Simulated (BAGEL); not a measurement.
# HF/STO-3G (density fitting with qzvpp-jkfit) run of BeH2O2 (Be(OH)2)

What is the energy change on altering one bond length of BeH2O2 (Be(OH)2) at HF/STO-3G (density fitting with qzvpp-jkfit)? 

The calculation is run with BAGEL 1.2.2.

9 further runs of the same task are left out: 2 that didn't finish, 7 set aside as unsound or not needed. Runs told in other sessions of the task aren't counted.

### Step 1. The structure to begin with

The species is BeH2O2 (5 atoms), meant as a singlet with charge 0. SMILES: `[OH][Be][OH]`. The shape comes from GFN2-xTB, which is rough for such elements, and wasn't checked as a minimum.

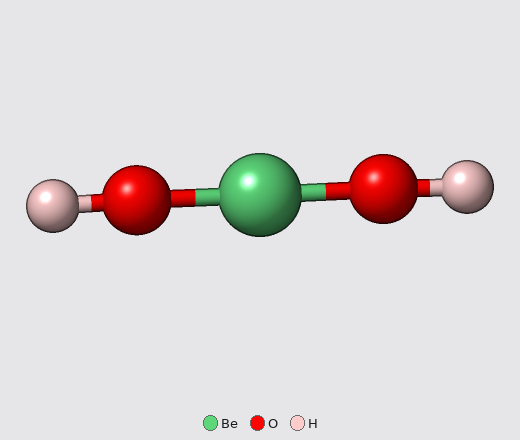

Viewed from a chosen angle; beryllium green, oxygen red, hydrogen pink.

### Step 2. A single-point energy at HF/STO-3G (density fitting with qzvpp-jkfit)

The input, input.json:

```json
{ "bagel": [

{
  "title": "molecule",
  "basis": "sto-3g",
  "df_basis": "qzvpp-jkfit",
  "angstrom": true,
  "geometry": [
    { "atom": "Be", "xyz": [       0.002550,      -0.004700,       0.001640 ] },
    { "atom": "O", "xyz": [      -0.177660,       0.408560,       1.311130 ] },
    { "atom": "H", "xyz": [      -0.310140,       0.709990,       2.190770 ] },
    { "atom": "O", "xyz": [       0.185700,      -0.425820,      -1.304360 ] },
    { "atom": "H", "xyz": [       0.299550,      -0.688030,      -2.199180 ] }
  ]
},

{ "title": "hf" },

{ "title": "print", "file": "orbitals.molden", "orbitals": true }

]}
```

Started as:

```console
$ BAGEL_NUM_THREADS=1 BAGEL input.json > input.out
```

Output:

```text
* using 1 threads per process

  ===============================================================
  ===============================================================

  *** Geometry ***

  { "atom" : "Be", "xyz" : [      0.004819,     -0.008882,      0.003099 ] },
  { "atom" : "O", "xyz" : [     -0.335729,      0.772067,      2.477677 ] },
  { "atom" : "H", "xyz" : [     -0.586080,      1.341687,      4.139955 ] },
  { "atom" : "O", "xyz" : [      0.350922,     -0.804683,     -2.464883 ] },
  { "atom" : "H", "xyz" : [      0.566067,     -1.300188,     -4.155848 ] },

  Number of auxiliary basis functions:      241

  Since a DF basis is specified, we compute 2- and 3-index integrals:
    o Being stored without compression. Storage requirement is 0.001 GB

  Number of basis functions:       17
  Number of electrons      :       22

    * METHOD: MOLECULE                             0.08

  *** RHF ***

  === Nuclear Repulsion ===
    49.9213477146

      * DIIS with orbital gradients will be used.

  === RHF iteration (sto-3g) ===
      0       -163.30083246          0.02821021           0.00
      1       -163.36807105          0.00784306           0.00
      2       -163.37332452          0.00163008           0.00
      3       -163.37366863          0.00020786           0.00
      4       -163.37367541          0.00002719           0.01
      5       -163.37367552          0.00000176           0.00
      6       -163.37367552          0.00000022           0.01
      7       -163.37367552          0.00000004           0.00
      8       -163.37367552          0.00000001           0.00
      9       -163.37367552          0.00000000           0.00
    * SCF iteration converged.

    * Permanent dipole moment:
           (    0.011727,    -0.025664,     0.010857) a.u.

    * METHOD: HF                                   0.14

    * METHOD: PRINT                                0.00

  ===============================================================
```

It took 0.59 s on 1 thread of AMD EPYC, shared host; peak memory 0.081 GiB.

### Step 3. The distorted shape

The input, input.json:

```json
{ "bagel": [

{
  "title": "molecule",
  "basis": "sto-3g",
  "df_basis": "qzvpp-jkfit",
  "angstrom": "true",
  "geometry": [
    { "atom": "Be", "xyz": [   -0.014530,    0.034638,    0.135885 ] },
    { "atom": "O", "xyz": [   -0.194740,    0.447898,    1.445375 ] },
    { "atom": "H", "xyz": [   -0.327220,    0.749328,    2.325015 ] },
    { "atom": "O", "xyz": [    0.168620,   -0.386482,   -1.170115 ] },
    { "atom": "H", "xyz": [    0.299550,   -0.688030,   -2.199180 ] }
  ]
},
{ "title": "hf" },
{ "title": "print", "file": "orbitals.molden", "orbitals": "true" }

]}
```

Started as:

```console
$ BAGEL_NUM_THREADS=1 BAGEL input.json > input.out
```

Output:

```text
* using 1 threads per process

  ===============================================================
  ===============================================================

  *** Geometry ***

  { "atom" : "Be", "xyz" : [     -0.027458,      0.065456,      0.256785 ] },
  { "atom" : "O", "xyz" : [     -0.368005,      0.846405,      2.731363 ] },
  { "atom" : "H", "xyz" : [     -0.618356,      1.416025,      4.393642 ] },
  { "atom" : "O", "xyz" : [      0.318646,     -0.730345,     -2.211197 ] },
  { "atom" : "H", "xyz" : [      0.566067,     -1.300188,     -4.155848 ] },

  Number of auxiliary basis functions:      241

  Since a DF basis is specified, we compute 2- and 3-index integrals:
    o Being stored without compression. Storage requirement is 0.001 GB

  Number of basis functions:       17
  Number of electrons      :       22

    * METHOD: MOLECULE                             0.08

  *** RHF ***

  === Nuclear Repulsion ===
    49.2362154706

      * DIIS with orbital gradients will be used.

  === RHF iteration (sto-3g) ===
      0       -163.27420875          0.03051054           0.00
      1       -163.35067343          0.00910531           0.00
      2       -163.35736043          0.00185997           0.00
      3       -163.35776135          0.00042180           0.00
      4       -163.35777806          0.00011973           0.00
      5       -163.35777982          0.00001375           0.00
      6       -163.35777985          0.00000174           0.00
      7       -163.35777985          0.00000022           0.00
      8       -163.35777985          0.00000005           0.00
      9       -163.35777985          0.00000002           0.00
     10       -163.35777985          0.00000001           0.00
    * SCF iteration converged.

    * Permanent dipole moment:
           (    0.005983,    -0.012446,     0.052188) a.u.

    * METHOD: HF                                   0.12

    * METHOD: PRINT                                0.00

  ===============================================================
```

It took 0.57 s on 1 thread of AMD EPYC, shared host; peak memory 0.081 GiB.

### Step 4. Summary of results

At HF/STO-3G (density fitting with qzvpp-jkfit):

| quantity | value |
| --- | --- |
| first shape: total energy | -163.37368 Eh |
| first shape: dipole moment | 0.08 D |
| first shape: HOMO energy | -8.95 eV |
| first shape: LUMO energy | 10.23 eV |
| first shape: HOMO–LUMO gap | 19.18 eV |
| distorted shape: total energy | -163.35778 Eh |
| distorted shape: dipole moment | 0.14 D |
| distorted shape: HOMO energy | -8.82 eV |
| distorted shape: LUMO energy | 9.67 eV |
| distorted shape: HOMO–LUMO gap | 18.49 eV |
| energy change with the O4–H5 bond stretched from 0.939 to 1.080 Å | 0.433 eV |

In words: With the O4–H5 bond stretched from 0.939 to 1.080 Å the energy rises by 0.43 eV (41.7 kJ/mol). The first shape isn't relaxed at this level, so the change isn't measured from a minimum. The minimal basis adds a large error of its own.
